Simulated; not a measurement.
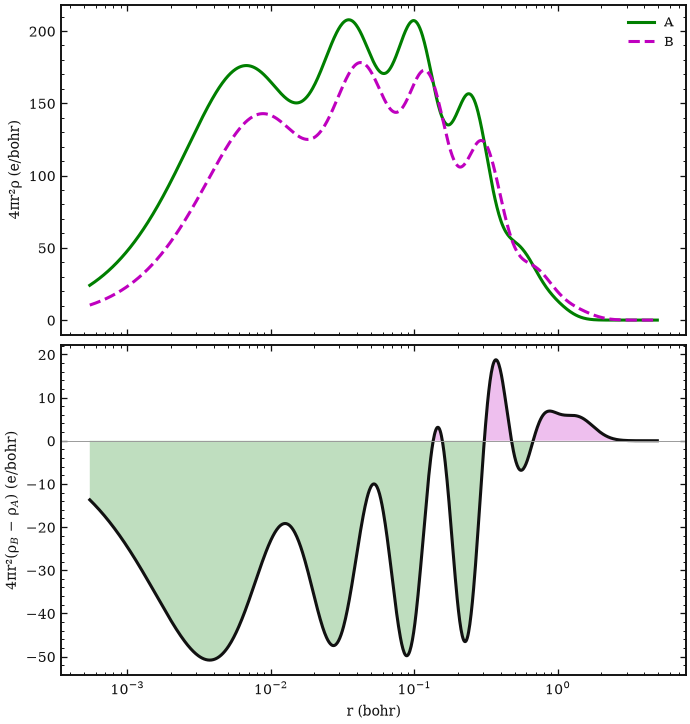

Two nuclei with the same 83 electrons, [Xe] 4f14 5d10 6s2 6p3 (6p1/2: 2, 6p3/2: 1), were computed: Rf²¹⁺; U⁹⁺. Method: Dirac Kohn-Sham, BLYP, spin-unpolarised, spherical densities, point nucleus; computed with the in-house radial solver.

The plot shows both radial densities and the radial density of run B less that of run A; on the logarithmic r axis, areas aren't charges.

Assign A and B and describe the change of the density.

Answer. A is Rf²¹⁺; B is U⁹⁺. B holds 8.9 electrons more than A where the difference is positive (most at r = 0.37 bohr) and 8.9 electrons fewer where it is negative (most at r = 0.0037 bohr), with no net change. The larger nuclear charge draws every shell in.

Time and hardware: of two timed runs behind this, the shorter took 0.2 s of wall time and the longer 0.21 s, on one thread (processor not recorded).
